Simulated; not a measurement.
# Layer-resolved density of states of 1T-TaO₂ bilayer

The density of states of 1T-TaO₂ bilayer, projected onto the atoms of each layer (LDA, 18 × 18 k-points in the plane). Symbols along the top name the layers, the dashed line is the Fermi level. The brightest or darkest 1 % of values share one colour.

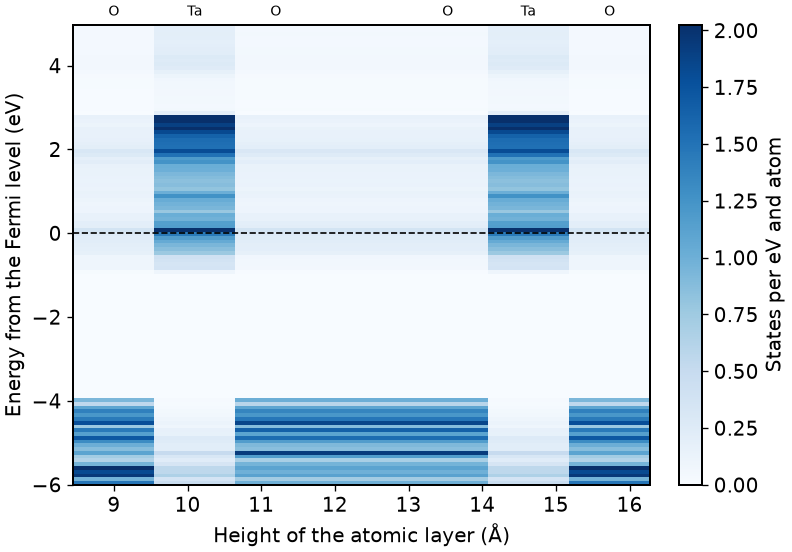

Within 1 eV of the Fermi level the Ta layers at 10.1 and 14.6 Å have the most states, 0.95 per eV and atom, and the O layers at 9.0, 11.2, 13.5 and 15.7 Å the fewest, 0.16. Spin–orbit coupling is left out. The sheet is a model: the run doesn't tell whether it can be made.

Unless a measurement is named, the values are calculated.

The run (SCF, bands and DOS, LDA, TaO2, 6 atoms, k-mesh 18×18×1, cutoff 420 eV) took 1.7 min on 2 threads of Arm Neoverse N1, shared host.
